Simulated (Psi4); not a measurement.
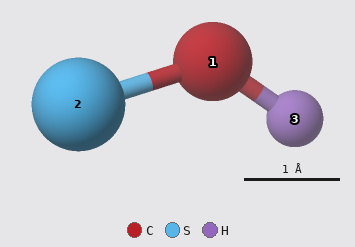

*The structure as given in the input (ball-and-stick view, seen at a tilt; atoms are numbered from 1 in the order of the input).*

CHS: field calculation

System: CHS, multiplicity 2, SMILES [CH]=S.
Method: ZAPT2/jun-cc-pV(D+d)Z, ROHF, DKH2, in an applied electric field (Psi4 1.11).

The run did not end well. The geometry comes from this level: GFN2-xTB.

## Input (calc.py)
```python
import psi4

psi4.set_memory('1600 MB')
psi4.set_num_threads(1)
psi4.core.set_output_file('run.log', False)

with open('chs.xyz') as f:
    atoms = ''.join(f.readlines()[2:])
geom = psi4.geometry('0 2\n' + atoms + 'symmetry c1\nno_reorient\nno_com')

options = {'reference': 'rohf', 'scf_type': 'df', 'perturb_h': True, 'perturb_with': 'dipole', 'perturb_dipole': [-0.005, 0.0, 0.0], 'd_convergence': 1e-10, 'maxiter': 60, 'relativistic': 'dkh', 'dkh_order': 2}
psi4.set_options(options)

e, wfn = psi4.energy("zapt2/jun-cc-pV(D+d)Z", molecule=geom, return_wfn=True)
print(f'total energy {e:.8f} hartree = {e * 27.211386:.5f} eV')
```

## File chs.xyz
```
3
CHS
C     -0.162530     0.369280    -0.045900
S      1.131220    -0.233320     0.594460
H     -0.968690    -0.135960    -0.548560
```

Machine: 1 thread of Intel Xeon (Granite Rapids), 64 GiB of memory available, shared host.

Command:
```bash
python calc.py
```

## Log
```
Relativistic analytic gradients are not implemented yet, re-routing to finite differences.

   => Loading Basis Set <=

    Name: JUN-CC-PV(D+D)Z
    Role: ORBITAL
    Keyword: BASIS

         ---------------------------------------------------------
                                   SCF
                             ROHF Reference
                        1 Threads,   1525 MiB Core
         ---------------------------------------------------------

  ==> Geometry <==

    Molecular point group: c1
    Full point group: C1

    Geometry (in Angstrom), charge = 0, multiplicity = 2:

       Center              X                  Y                   Z               Mass
    ------------   -----------------  -----------------  -----------------  -----------------
         C           -0.162530000000     0.369280000000    -0.045900000000    12.000000000000
         S            1.131220000000    -0.233320000000     0.594460000000    31.972071174400
         H           -0.968690000000    -0.135960000000    -0.548560000000     1.007825032230

  Running in c1 symmetry.

  Rotational constants: A =     11.56408  B =      0.30243  C =      0.29472 [cm^-1]
  Rotational constants: A = 346682.33345  B =   9066.59838  C =   8835.52754 [MHz]
  Nuclear repulsion =   38.812137501269042

  Charge       = 0
  Multiplicity = 2
  Electrons    = 23
  Nalpha       = 12
  Nbeta        = 11

  ==> Algorithm <==

  SCF Algorithm Type is DF.
  DIIS enabled.
  MOM disabled.
  Fractional occupation disabled.
  Guess Type is SAD.
  Energy threshold   = 1.00e-08
  Density threshold  = 1.00e-10
  Integral threshold = 1.00e-12

  ==> Primary Basis <==

  Basis Set: JUN-CC-PV(D+D)Z
    Blend: JUN-CC-PV(D+D)Z
    Number of shells: 22
    Number of basis functions: 50
    Number of Cartesian functions: 53
    Spherical Harmonics?: true
    Max angular momentum: 2

   => Loading Basis Set <=

    Name: (JUN-CC-PV(D+D)Z AUX)
    Role: JKFIT
    Keyword: DF_BASIS_SCF

   => Loading Basis Set <=

    Name: (JUN-CC-PV(D+D)Z AUX)
    Role: DECON
    Keyword: BASIS_RELATIVISTIC

  ==> Integral Setup <==

  DFHelper Memory: AOs need 0.005 GiB; user supplied 1.118 GiB.
  SCF_SUBTYPE=INCORE selected. In-core MEM_DF algorithm will be used.
  Using in-core AOs.

  ==> MemDFJK: Density-Fitted J/K Matrices <==

    J tasked:                   Yes
    K tasked:                   Yes
    wK tasked:                   No
    Memory [MiB]:              1144
    Algorithm:                 Core
    Schwarz Cutoff:           1E-12
    Mask sparsity (%):       0.0000
    Fitting Condition:        1E-10

   => Auxiliary Basis Set <=

  Basis Set: (JUN-CC-PV(D+D)Z AUX)
    Blend: JUN-CC-PVDZ-JKFIT
    Number of shells: 75
    Number of basis functions: 223
    Number of Cartesian functions: 256
    Spherical Harmonics?: true
    Max angular momentum: 3

  Perturbing V by -0.005000 mu(x).
    Computing 2-order Douglas-Kroll-Hess integrals.
    Adding Douglas-Kroll-Hess corrections to the potential integrals.
  Minimum eigenvalue in the overlap matrix is 2.0462117277E-03.
  Reciprocal condition number of the overlap matrix is 4.2236268486E-04.
    Using symmetric orthogonalization.

  ==> Pre-Iterations <==

  SCF Guess: Superposition of Atomic Densities via on-the-fly atomic UHF (no occupation information).

   -------------------------
    Irrep   Nso     Nmo
   -------------------------
     A         50      50
   -------------------------
    Total      50      50
   -------------------------

  ==> Iterations <==

                           Total Energy        Delta E     RMS |[F,P]|

   @DF-ROHF iter SAD:  -436.27027336880815   -4.36270e+02   0.00000e+00
   @DF-ROHF iter   1:  -436.82204497563441   -5.51772e-01   2.48697e-03 DIIS
   @DF-ROHF iter   2:  -436.83410450048848   -1.20595e-02   2.14014e-03 DIIS
   @DF-ROHF iter   3:  -436.84395738801004   -9.85289e-03   4.01612e-04 DIIS
   @DF-ROHF iter   4:  -436.84519670575048   -1.23932e-03   2.65632e-04 DIIS
   @DF-ROHF iter   5:  -436.84559051323993   -3.93807e-04   1.31427e-04 DIIS
   @DF-ROHF iter   6:  -436.84581770907261   -2.27196e-04   6.35329e-05 DIIS
   @DF-ROHF iter   7:  -436.84590916702678   -9.14580e-05   3.56063e-05 DIIS
   @DF-ROHF iter   8:  -436.84594793767957   -3.87707e-05   1.25893e-05 DIIS
   @DF-ROHF iter   9:  -436.84595253932952   -4.60165e-06   1.94808e-06 DIIS
   @DF-ROHF iter  10:  -436.84595257732917   -3.79997e-08   7.49508e-07 DIIS
   @DF-ROHF iter  11:  -436.84595258294286   -5.61369e-09   3.51351e-07 DIIS
   @DF-ROHF iter  12:  -436.84595258515128   -2.20842e-09   2.55637e-07 DIIS
   @DF-ROHF iter  13:  -436.84595258703320   -1.88192e-09   1.74101e-07 DIIS
   @DF-ROHF iter  14:  -436.84595258840568   -1.37248e-09   6.38639e-08 DIIS
   @DF-ROHF iter  15:  -436.84595258854392   -1.38243e-10   1.93550e-08 DIIS
   @DF-ROHF iter  16:  -436.84595258854904   -5.11591e-12   7.15905e-09 DIIS
   @DF-ROHF iter  17:  -436.84595258854915   -1.13687e-13   2.44630e-09 DIIS
   @DF-ROHF iter  18:  -436.84595258854881    3.41061e-13   5.98635e-10 DIIS
   @DF-ROHF iter  19:  -436.84595258854904   -2.27374e-13   1.50086e-10 DIIS
   @DF-ROHF iter  20:  -436.84595258854881    2.27374e-13   5.10415e-11 DIIS
  Energy and wave function converged.

  ==> Post-Iterations <==

    Orbital Energies [Eh]
    ---------------------

    Doubly Occupied:

       1A    -92.276511     2A    -11.333914     3A     -9.028866
       4A     -6.670443     5A     -6.668798     6A     -6.666911
       7A     -1.073663     8A     -0.782471     9A     -0.571989
      10A     -0.436930    11A     -0.430759

    Singly Occupied:

      12A     -0.143994

    Virtual:

      13A      0.045639    14A      0.062820    15A      0.098293
      16A      0.116325    17A      0.123021    18A      0.144590
      19A      0.159280    20A      0.175379    21A      0.271963
      22A      0.296168    23A      0.343477    24A      0.655012
      25A      0.693684    26A      0.744155    27A      0.762558
      28A      0.763930    29A      0.808166    30A      0.830146
      31A      0.844971    32A      0.871348    33A      0.887107
      34A      0.972923    35A      1.013600    36A      1.184129
      37A      1.284080    38A      1.345521    39A      1.433134
      40A      1.631283    41A      1.889551    42A      1.969897
      43A      2.045646    44A      2.284972    45A      2.791855
      46A      4.914348    47A      4.915364    48A      5.005146
      49A      5.033994    50A      5.159901

    Final Occupation by Irrep:
              A
    DOCC [    11 ]
    SOCC [     1 ]
    NA   [    12 ]
    NB   [    11 ]

  @DF-ROHF Final Energy:  -436.84595258854881

   => Energetics <=

    Nuclear Repulsion Energy =             38.8121375012690422
    One-Electron Energy =                -679.0602926934142261
    Two-Electron Energy =                 203.4022026035964075
    Total Energy =                       -436.8459525885488119

Computation Completed

Properties will be evaluated at   0.000000,   0.000000,   0.000000 [a0]

Properties computed using the SCF density matrix

 Multipole Moments:

 ------------------------------------------------------------------------------------
     Multipole            Electronic (a.u.)      Nuclear  (a.u.)        Total (a.u.)
 ------------------------------------------------------------------------------------

 L = 1.  Multiply by 2.5417464519 to convert [e a0] to [Debye]
 Dipole X            :        -30.8227150           30.5297539           -0.2929611
 Dipole Y            :          2.9045095           -3.1244732           -0.2199636
 Dipole Z            :        -16.6526358           16.4168067           -0.2358291
 Magnitude           :                                                    0.4356898

 ------------------------------------------------------------------------------------

	total time  =          1 seconds =       0.02 minutes
   => Loading Basis Set <=

    Name: (JUN-CC-PV(D+D)Z AUX)
    Role: DECON
    Keyword: BASIS_RELATIVISTIC

 MINTS: Wrapper to libmints.

   Calculation information:
      Number of threads:                 1
      Number of atoms:                   3
      Number of AO shells:              22
      Number of SO shells:              22
      Number of primitives:             82
      Number of atomic orbitals:        53
      Number of basis functions:        50

      Number of irreps:                  1
      Integral cutoff                 1.00e-12
      Number of functions per irrep: [  50 ]

 OEINTS: Overlap, kinetic, potential, dipole, and quadrupole integrals
         stored in file 35.

      Computing two-electron integrals...done
      Computed 738163 non-zero two-electron integrals.
        Stored in file 33.

         ---------------------------------------------------------
                          Configuration Interaction
                            (a 'D E T C I' module)

         ---------------------------------------------------------

Warning: iopen=0,opentype!=closed. Making iopen=1

   ==> Parameters <==

    EX LEVEL       =       23      H0 BLOCKSIZE  =        1
    VAL EX LEVEL   =        0      H0 GUESS SIZE =        1
    H0COUPLINGSIZE =        0      H0 COUPLING   =       NO
    MAXITER        =       24      NUM PRINT     =       20
    NUM ROOTS      =        1      ICORE         =        1
    PRINT LVL      =        1      FCI           =      YES
    R CONV         = 1.00e-04      MIXED         =      YES
    E CONV         = 1.00e-06      MIXED4        =      YES
    R4S            =       NO      REPL OTF      =       NO
    DIAG METHOD    =      SEM      FOLLOW ROOT   =        0
    PRECONDITIONER = DAVIDSON      UPDATE        = DAVIDSON
    S              =   0.5000      Ms0           =       NO
    GUESS VECTOR   =     UNIT      OPENTYPE      = HIGHSPIN
    COLLAPSE SIZE  =        1      HD AVG        = ORB_ENER
MPN options:
    MPN            =      YES      MPN SCHMIDT   =       NO
    ZAPTN          =      YES      MPN WIGNER    =      YES
    PERT Z         =   1.0000
    MAX NUM VECS   =        2      REF SYM       =     AUTO
    IOPEN        =      YES

    EX ALLOW       =  1  1  1  1  1  1  1  1  1  1  1  1  1  1  1  1  1  1  1  1  1  1  1
    STATE AVERAGE  =  0(1.00)

   ==> CI Orbital and Space information <==

   ------------------------------------
               Space    Total     A
   ------------------------------------
                 Nso       50    50
                 Nmo       50    50
               Ndocc       11    11
               Nsocc        1     1
   ------------------------------------
              CI Spaces
   ------------------------------------
        Dropped DOCC        0     0
              Active       50    50
        Dropped UOCC        0     0
   ------------------------------------

   ==> Setting up CI strings <==
```

## Outcome

- outcome: stopped at the time limit
- wall time: 90 s
- peak memory: 0.22 GiB

Settings chosen away from the usual ones: d_convergence set to 1e-10. The run was cut off by its time limit, so the output is incomplete.
